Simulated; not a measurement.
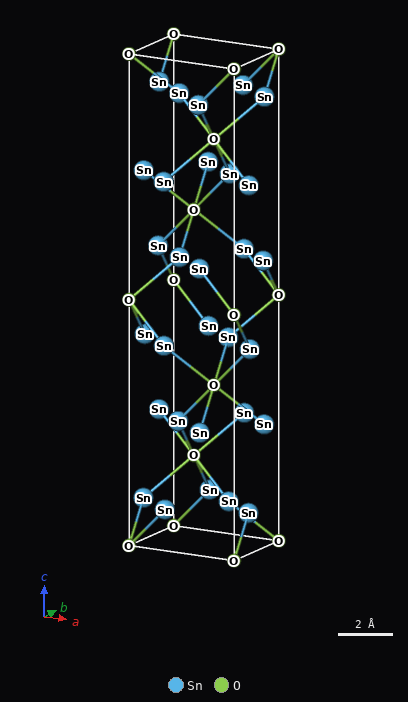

The structure (ball-and-stick view of the cell 3 times as large as that of the calculation, set on its symmetry axes, seen slightly off an axis). An atom can appear more than once, as a periodic image. Near neighbours in the periodic cell (some may lie outside the picture): Sn has 2 O at 2.45 Å; O has 6 Sn at 2.45 Å.

# Run report: Sn3O, elastic-constant calculation (part 1 of 2)

- system: Sn3O (R-3c, 8 atoms in the cell)
- method: DFT PBEsol, scalar-relativistic, plane waves, PAW, no spin polarisation

It belongs to a series of runs on one base structure; here: elastic constants, atoms clamped.

### Input file
```yaml
crystal:
  lattice:
    - [2.8519659627, 1.6465833163, 6.137176308]
    - [-2.8519659627, 1.6465833163, 6.137176308]
    - [0.0, -3.2931666326, 6.137176308]
  atoms:
    - { symbol: Sn, position: [0.0783062747, 0.4216937253, 0.75] }
    - { symbol: Sn, position: [0.75, 0.0783062747, 0.4216937253] }
    - { symbol: Sn, position: [0.4216937253, 0.75, 0.0783062747] }
    - { symbol: Sn, position: [0.9216937253, 0.5783062747, 0.25] }
    - { symbol: Sn, position: [0.25, 0.9216937253, 0.5783062747] }
    - { symbol: Sn, position: [0.5783062747, 0.25, 0.9216937253] }
    - { symbol: O, position: [0.5, 0.5, 0.5] }
    - { symbol: O, position: [0.0, 0.0, 0.0] }
basis:
  ecutwfc: 420
kpoints:
  mp_grid: { grid: [6, 6, 6] }
hamiltonian:
  xc: pbesol
scf:
  occupations: { method: fermi_dirac, width: 0.15 }
output:
  forces: true
  stress: true
  eigenvalues: true
elastic:
  mode: clamped_ion
  amplitude: 0.005
  stencil: two_point
```

Launch command:
```bash
dft run input.yaml --threads 2 --pin off --max-ram 6144MiB --backend cpu --events-out ev --progress --plain --runs-dir out
```

### The program's output
```
band count auto-derived: 63 (N_el = 96.0; filled up to band 48; 58 by the electrons, moments and atoms)
Engine: dft, x86_64-unknown-linux-gnu
Pseudopotentials: kind: paw
Pseudopotential: Sn, paw, valence charge 14, recommended cutoff 420 eV (normal), Sn.paw
Pseudopotential: O, paw, valence charge 6, recommended cutoff 420 eV (normal), O.paw
Functional definition: PBEsol
  exchange = pbesol_x
  correlation = pbesol_c
Crystal: 8 atoms, lattice volume = 172.921 Å³
Basis set: ecut = 420 eV, 3393 PW (Γ), exchange–correlation on 96×96×96 points (8 copies of the dense FFT grid, shifted against one another)
Bands: 63, of which v1, the nominal top of the filled ones, is band 48 counted from 1 (47 counted from 0)
Symmetry: 12 space group operations
Space group: R-3c (ITA 167), of the structure as read, at distance tolerance 5.6e-5 Å
k-points: 32 of 216
Non-local potential: Sn, projectors of the file, l = 0: 2, l = 1: 2, l = 2: 2, l = 3: 2
Non-local potential: O, projectors of the file, l = 0: 2, l = 1: 2, l = 2: 1
PAW form: soft (Blöchl's): semilocal exchange-correlation on the pseudo side does not see the compensation charge
PAW frozen core: Sn, regenerated for the run's functional, and the local potential with it (the file was generated under x = pbe(κ = 0.804, μ = 0.2195149727645171), c = pbe(β = 0.06672455060314922))
PAW frozen core: O, regenerated for the run's functional, and the local potential with it (the file was generated under x = pbe(κ = 0.804, μ = 0.2195149727645171), c = pbe(β = 0.06672455060314922))
PAW one-centre angular grid: Sn, 590 points (default); XC on 64 Gauss nodes
PAW one-centre angular grid: O, 110 points (default); XC on 64 Gauss nodes
Initial density: superposition of atomic densities (neutral atoms: chi_scale 0, normalization atom), corrected by the library's trained network
Initial wavefunctions: pseudopotential atomic-orbital guess
Functional: x = pbesol(κ = 0.804, μ = 0.12345679012345678), c = pbesol(β = 0.046)
SCF iter   1: F=—  HF=-36817.722162 eV  |F-HF|=—  |Δ(HF+E_count)|=         —  Δρ=1.48e-2  dr2=4.80e-1  ethr=1.77e-3  ⟨swp⟩=8.1  Hψ=8981  notcnv=0  defer=18
preconditioner: auto → Kerker (q_TF=auto, 2.473 Å⁻¹)  [metal: Δε(μ)=0.015 eV  Ē_g=19.401 eV  σ=0.150 eV  W_gap=0.03  n_scr=46 (ndim 8)  ℏωp=27.7 eV  f_vac=0.000  D(μ)=4.18/eV (n_scr^D=22)]
SCF iter   2: F=—  HF=-36817.660465 eV  |F-HF|=—  |Δ(HF+E_count)|=   6.17e-2  Δρ=6.84e-3  dr2=1.30e-1  ethr=5.00e-4  ⟨swp⟩=1.0  Hψ=2336  notcnv=0  defer=21
SCF iter   3: F=—  HF=-36817.639564 eV  |F-HF|=—  |Δ(HF+E_count)|=   2.09e-2  Δρ=1.10e-3  dr2=5.05e-3  ethr=1.36e-4  ⟨swp⟩=1.9  Hψ=2129  notcnv=0  defer=21
SCF iter   4: F=—  HF=-36817.638184 eV  |F-HF|=—  |Δ(HF+E_count)|=   1.38e-3  Δρ=3.49e-4  dr2=1.59e-4  ethr=5.26e-6  ⟨swp⟩=2.2  Hψ=2697  notcnv=0  defer=21
SCF iter   5: F=—  HF=-36817.638123 eV  |F-HF|=—  |Δ(HF+E_count)|=   6.10e-5  Δρ=1.17e-4  dr2=3.22e-5  ethr=1.66e-7  ⟨swp⟩=2.0  Hψ=3521  notcnv=0  defer=21
SCF iter   6: F=—  HF=-36817.638121 eV  |F-HF|=—  |Δ(HF+E_count)|=   1.76e-6  Δρ=3.99e-5  dr2=3.78e-6  ethr=3.35e-8  ⟨swp⟩=2.0  Hψ=3582  notcnv=0  defer=21
SCF iter   7: F=—  HF=-36817.638159 eV  |F-HF|=—  |Δ(HF+E_count)|=   3.81e-5  Δρ=8.46e-6  dr2=1.64e-7  ethr=3.94e-9  ⟨swp⟩=3.0  Hψ=3793  notcnv=0  defer=21
SCF iter   8: F=—  HF=-36817.638159 eV  |F-HF|=—  |Δ(HF+E_count)|=   3.06e-8  Δρ=2.49e-6  dr2=1.23e-8  ethr=1.71e-10  ⟨swp⟩=2.0  Hψ=3330  notcnv=0  defer=21
SCF iter   9: F=—  HF=-36817.638159 eV  |F-HF|=—  |Δ(HF+E_count)|=   5.34e-9  Δρ=7.28e-7  dr2=9.18e-10  ethr=1.28e-11  ⟨swp⟩=2.0  Hψ=3532  notcnv=0  defer=21
SCF iter  10: F=—  HF=-36817.638159 eV  |F-HF|=—  |Δ(HF+E_count)|=  7.28e-11  Δρ=1.19e-7  dr2=2.31e-11  ethr=9.56e-13 (applied; sched 1.00e-12)  ⟨swp⟩=2.9  Hψ=3710  notcnv=0  defer=21
SCF iter  11: F=—  HF=-36817.638159 eV  |F-HF|=—  |Δ(HF+E_count)|=  4.37e-11  Δρ=3.29e-8  dr2=1.36e-12  ethr=2.40e-14 (applied; sched 1.00e-12)  ⟨swp⟩=2.7  Hψ=3550  notcnv=0  defer=38
SCF iter  12: F=-36817.638159 eV  HF=-36817.638159 eV  |F-HF|=0.00e0  |Δ(HF+E_count)|=  2.91e-11  Δρ=6.12e-9  dr2=6.65e-14  ethr=1.00e-12  ⟨swp⟩=10.3  Hψ=7582  notcnv=0
SCF 1 converged in 12 iterations: F = -36817.638159 eV  dr2 = 6.65e-14
  greatest PAW one-centre occupation: 0.993 electrons in one spin orbital (limit 2), on the Sn atom at site 3 (counted from 0), in its partial waves of l = 2
Crystal: 8 atoms, lattice volume = 172.056 Å³
Symmetry: 4 space group operations
k-points: 68 of 216
Initial density: handed on by an earlier stage of this run
Initial wavefunctions: those handed on with the density
iter 1 solved again at ethr=3.56e-7 eV; its pass at ethr=3.10e-3 eV (dr2=3.42e-4 eV) is discarded
SCF iter   1: F=—  HF=-36817.637100 eV  |F-HF|=—  |Δ(HF+E_count)|=         —  Δρ=3.50e-4  dr2=3.60e-4  ethr=3.56e-7  ⟨swp⟩=3.0  Hψ=19807  notcnv=0  defer=45
preconditioner: auto → Kerker (q_TF=auto, 2.475 Å⁻¹)  [metal: Δε(μ)=0.019 eV  Ē_g=19.494 eV  σ=0.150 eV  W_gap=0.03  n_scr=46 (ndim 8)  ℏωp=27.7 eV  f_vac=0.000  D(μ)=4.13/eV (n_scr^D=22)]
SCF iter   2: F=—  HF=-36817.637045 eV  |F-HF|=—  |Δ(HF+E_count)|=   5.48e-5  Δρ=2.14e-4  dr2=1.53e-4  ethr=3.56e-7  ⟨swp⟩=1.0  Hψ=4202  notcnv=0  defer=45
SCF iter   3: F=—  HF=-36817.637005 eV  |F-HF|=—  |Δ(HF+E_count)|=   4.05e-5  Δρ=4.34e-5  dr2=5.88e-6  ethr=1.59e-7  ⟨swp⟩=2.4  Hψ=5052  notcnv=0  defer=45
SCF iter   4: F=—  HF=-36817.637050 eV  |F-HF|=—  |Δ(HF+E_count)|=   4.54e-5  Δρ=1.59e-5  dr2=5.09e-7  ethr=6.12e-9  ⟨swp⟩=3.0  Hψ=8316  notcnv=0  defer=45
SCF iter   5: F=—  HF=-36817.637050 eV  |F-HF|=—  |Δ(HF+E_count)|=   7.89e-8  Δρ=4.01e-6  dr2=3.58e-8  ethr=5.30e-10  ⟨swp⟩=2.5  Hψ=7640  notcnv=0  defer=45
SCF iter   6: F=—  HF=-36817.637050 eV  |F-HF|=—  |Δ(HF+E_count)|=   3.56e-9  Δρ=1.15e-6  dr2=3.35e-9  ethr=3.73e-11  ⟨swp⟩=2.4  Hψ=7548  notcnv=0  defer=45
SCF iter   7: F=—  HF=-36817.637050 eV  |F-HF|=—  |Δ(HF+E_count)|=  7.93e-10  Δρ=3.78e-7  dr2=3.63e-10  ethr=3.49e-12  ⟨swp⟩=2.0  Hψ=7049  notcnv=0  defer=45
SCF iter   8: F=—  HF=-36817.637050 eV  |F-HF|=—  |Δ(HF+E_count)|=  8.00e-11  Δρ=9.59e-8  dr2=2.27e-11  ethr=3.78e-13 (applied; sched 1.00e-12)  ⟨swp⟩=2.6  Hψ=7997  notcnv=0  defer=81
SCF iter   9: F=—  HF=-36817.637050 eV  |F-HF|=—  |Δ(HF+E_count)|=  1.46e-11  Δρ=2.01e-8  dr2=8.46e-13  ethr=2.37e-14 (applied; sched 1.00e-12)  ⟨swp⟩=2.9  Hψ=7717  notcnv=0  defer=82
SCF iter  10: F=-36817.637050 eV  HF=-36817.637050 eV  |F-HF|=0.00e0  |Δ(HF+E_count)|=  7.28e-12  Δρ=4.87e-9  dr2=4.47e-14  ethr=1.00e-12  ⟨swp⟩=4.3  Hψ=12455  notcnv=0
SCF 2 converged in 10 iterations: F = -36817.637050 eV  dr2 = 4.47e-14
Crystal: 8 atoms, lattice volume = 173.786 Å³
Basis set: ecut = 420 eV, 3421 PW (Γ), exchange–correlation on 96×96×96 points (8 copies of the dense FFT grid, shifted against one another)
iter 1 solved again at ethr=1.54e-10 eV; its pass at ethr=3.10e-3 eV (dr2=1.47e-7 eV) is discarded
SCF iter   1: F=—  HF=-36817.637139 eV  |F-HF|=—  |Δ(HF+E_count)|=         —  Δρ=4.62e-5  dr2=1.81e-7  ethr=1.54e-10  ⟨swp⟩=3.1  Hψ=19586  notcnv=0  defer=40
preconditioner: auto → Kerker (q_TF=auto, 2.471 Å⁻¹)  [metal: Δε(μ)=0.010 eV  Ē_g=19.445 eV  σ=0.150 eV  W_gap=0.02  n_scr=46 (ndim 8)  ℏωp=27.6 eV  f_vac=0.000  D(μ)=4.21/eV (n_scr^D=22)]
SCF iter   2: F=—  HF=-36817.637146 eV  |F-HF|=—  |Δ(HF+E_count)|=   7.45e-6  Δρ=2.34e-5  dr2=5.62e-8  ethr=1.54e-10  ⟨swp⟩=1.0  Hψ=4205  notcnv=0  defer=40
SCF iter   3: F=—  HF=-36817.637147 eV  |F-HF|=—  |Δ(HF+E_count)|=   4.82e-7  Δρ=9.89e-7  dr2=2.61e-9  ethr=5.85e-11  ⟨swp⟩=1.0  Hψ=4205  notcnv=0  defer=40
SCF iter   4: F=—  HF=-36817.637147 eV  |F-HF|=—  |Δ(HF+E_count)|=  4.66e-10  Δρ=3.87e-7  dr2=1.01e-10  ethr=2.72e-12  ⟨swp⟩=2.0  Hψ=5223  notcnv=0  defer=40
SCF iter   5: F=—  HF=-36817.637147 eV  |F-HF|=—  |Δ(HF+E_count)|=  7.28e-11  Δρ=6.28e-8  dr2=7.11e-12  ethr=1.05e-13 (applied; sched 1.00e-12)  ⟨swp⟩=2.0  Hψ=7373  notcnv=0  defer=78
SCF iter   6: F=—  HF=-36817.637147 eV  |F-HF|=—  |Δ(HF+E_count)|=    0.00e0  Δρ=2.10e-8  dr2=8.45e-13  ethr=7.41e-15 (applied; sched 1.00e-12)  ⟨swp⟩=3.0  Hψ=7914  notcnv=0  defer=79
SCF iter   7: F=-36817.637147 eV  HF=-36817.637147 eV  |F-HF|=0.00e0  |Δ(HF+E_count)|=  7.28e-12  Δρ=3.23e-9  dr2=2.97e-14  ethr=1.00e-12  ⟨swp⟩=3.0  Hψ=13893  notcnv=0
SCF 3 converged in 7 iterations: F = -36817.637147 eV  dr2 = 2.97e-14
  greatest PAW one-centre occupation: 0.993 electrons in one spin orbital (limit 2), on the Sn atom at site 5 (counted from 0), in its partial waves of l = 2
Basis set: ecut = 420 eV, 3357 PW (Γ), exchange–correlation on 96×96×96 points (8 copies of the dense FFT grid, shifted against one another)
iter 1 solved again at ethr=5.27e-7 eV; its pass at ethr=3.10e-3 eV (dr2=5.06e-4 eV) is discarded
SCF iter   1: F=—  HF=-36817.637111 eV  |F-HF|=—  |Δ(HF+E_count)|=         —  Δρ=3.30e-4  dr2=5.28e-4  ethr=5.27e-7  ⟨swp⟩=3.0  Hψ=9007  notcnv=0  defer=23
preconditioner: auto → Kerker (q_TF=auto, 2.475 Å⁻¹)  [metal: Δε(μ)=0.036 eV  Ē_g=19.487 eV  σ=0.150 eV  W_gap=0.06  n_scr=46 (ndim 8)  ℏωp=27.7 eV  f_vac=0.000  D(μ)=4.20/eV (n_scr^D=22)]
SCF iter   2: F=—  HF=-36817.637040 eV  |F-HF|=—  |Δ(HF+E_count)|=   7.10e-5  Δρ=2.11e-4  dr2=2.31e-4  ethr=5.27e-7  ⟨swp⟩=1.0  Hψ=1977  notcnv=0  defer=23
SCF iter   3: F=—  HF=-36817.636977 eV  |F-HF|=—  |Δ(HF+E_count)|=   6.31e-5  Δρ=4.43e-5  dr2=8.17e-6  ethr=2.41e-7  ⟨swp⟩=2.0  Hψ=2175  notcnv=0  defer=23
SCF iter   4: F=—  HF=-36817.637018 eV  |F-HF|=—  |Δ(HF+E_count)|=   4.05e-5  Δρ=1.66e-5  dr2=4.92e-7  ethr=8.51e-9  ⟨swp⟩=2.4  Hψ=3039  notcnv=0  defer=23
SCF iter   5: F=—  HF=-36817.637018 eV  |F-HF|=—  |Δ(HF+E_count)|=   8.09e-8  Δρ=4.94e-6  dr2=5.29e-8  ethr=5.12e-10  ⟨swp⟩=2.0  Hψ=3300  notcnv=0  defer=23
SCF iter   6: F=—  HF=-36817.637018 eV  |F-HF|=—  |Δ(HF+E_count)|=   6.96e-9  Δρ=1.37e-6  dr2=4.10e-9  ethr=5.51e-11  ⟨swp⟩=2.8  Hψ=3831  notcnv=0  defer=23
SCF iter   7: F=—  HF=-36817.637018 eV  |F-HF|=—  |Δ(HF+E_count)|=  3.35e-10  Δρ=4.13e-7  dr2=3.34e-10  ethr=4.27e-12  ⟨swp⟩=2.0  Hψ=3531  notcnv=0  defer=23
SCF iter   8: F=—  HF=-36817.637018 eV  |F-HF|=—  |Δ(HF+E_count)|=  6.55e-11  Δρ=1.06e-7  dr2=2.01e-11  ethr=3.48e-13 (applied; sched 1.00e-12)  ⟨swp⟩=2.0  Hψ=3529  notcnv=0  defer=39
SCF iter   9: F=—  HF=-36817.637018 eV  |F-HF|=—  |Δ(HF+E_count)|=  7.28e-12  Δρ=2.27e-8  dr2=1.10e-12  ethr=2.09e-14 (applied; sched 1.00e-12)  ⟨swp⟩=2.0  Hψ=3524  notcnv=0  defer=39
SCF iter  10: F=-36817.637018 eV  HF=-36817.637018 eV  |F-HF|=7.28e-12  |Δ(HF+E_count)|=  1.46e-11  Δρ=6.34e-9  dr2=8.03e-14  ethr=1.00e-12  ⟨swp⟩=5.0  Hψ=6009  notcnv=0
SCF 4 converged in 10 iterations: F = -36817.637018 eV  dr2 = 8.03e-14
Basis set: ecut = 420 eV, 3417 PW (Γ), exchange–correlation on 96×96×96 points (8 copies of the dense FFT grid, shifted against one another)
iter 1 solved again at ethr=2.03e-10 eV; its pass at ethr=3.10e-3 eV (dr2=1.95e-7 eV) is discarded
SCF iter   1: F=—  HF=-36817.636954 eV  |F-HF|=—  |Δ(HF+E_count)|=         —  Δρ=5.48e-5  dr2=2.39e-7  ethr=2.03e-10  ⟨swp⟩=3.1  Hψ=9168  notcnv=0  defer=19
preconditioner: auto → Kerker (q_TF=auto, 2.471 Å⁻¹)  [metal: Δε(μ)=0.039 eV  Ē_g=19.451 eV  σ=0.150 eV  W_gap=0.06  n_scr=46 (ndim 8)  ℏωp=27.6 eV  f_vac=0.000  D(μ)=4.15/eV (n_scr^D=22)]
SCF iter   2: F=—  HF=-36817.636964 eV  |F-HF|=—  |Δ(HF+E_count)|=   9.55e-6  Δρ=2.79e-5  dr2=7.94e-8  ethr=2.03e-10  ⟨swp⟩=1.0  Hψ=1976  notcnv=0  defer=19
SCF iter   3: F=—  HF=-36817.636965 eV  |F-HF|=—  |Δ(HF+E_count)|=   1.12e-6  Δρ=1.51e-6  dr2=4.27e-9  ethr=8.28e-11  ⟨swp⟩=1.0  Hψ=1976  notcnv=0  defer=19
SCF iter   4: F=—  HF=-36817.636965 eV  |F-HF|=—  |Δ(HF+E_count)|=  2.40e-10  Δρ=4.39e-7  dr2=1.43e-10  ethr=4.45e-12  ⟨swp⟩=2.0  Hψ=2487  notcnv=0  defer=19
SCF iter   5: F=—  HF=-36817.636965 eV  |F-HF|=—  |Δ(HF+E_count)|=  1.82e-10  Δρ=7.21e-8  dr2=1.01e-11  ethr=1.49e-13 (applied; sched 1.00e-12)  ⟨swp⟩=2.0  Hψ=3529  notcnv=0  defer=39
SCF iter   6: F=—  HF=-36817.636965 eV  |F-HF|=—  |Δ(HF+E_count)|=  7.28e-12  Δρ=2.52e-8  dr2=1.52e-12  ethr=1.05e-14 (applied; sched 1.00e-12)  ⟨swp⟩=2.1  Hψ=3297  notcnv=0  defer=40
SCF iter   7: F=-36817.636965 eV  HF=-36817.636965 eV  |F-HF|=7.28e-12  |Δ(HF+E_count)|=  7.28e-12  Δρ=4.53e-9  dr2=6.93e-14  ethr=1.00e-12  ⟨swp⟩=3.1  Hψ=6818  notcnv=0
SCF 5 converged in 7 iterations: F = -36817.636965 eV  dr2 = 6.93e-14
Crystal: 8 atoms, lattice volume = 172.920 Å³
Basis set: ecut = 420 eV, 3405 PW (Γ), exchange–correlation on 96×96×96 points (8 copies of the dense FFT grid, shifted against one another)
iter 1 solved again at ethr=1.73e-7 eV; its pass at ethr=3.10e-3 eV (dr2=1.66e-4 eV) is discarded
```

The PBEsol elastic-constant run behind this (8 atoms in its input) took 4.6 min of wall time on 2 threads of Intel Xeon at 2.5 GHz (Skylake/Cascade Lake), with a peak memory of 0.98 GiB. The host was shared, and the program was a development build.
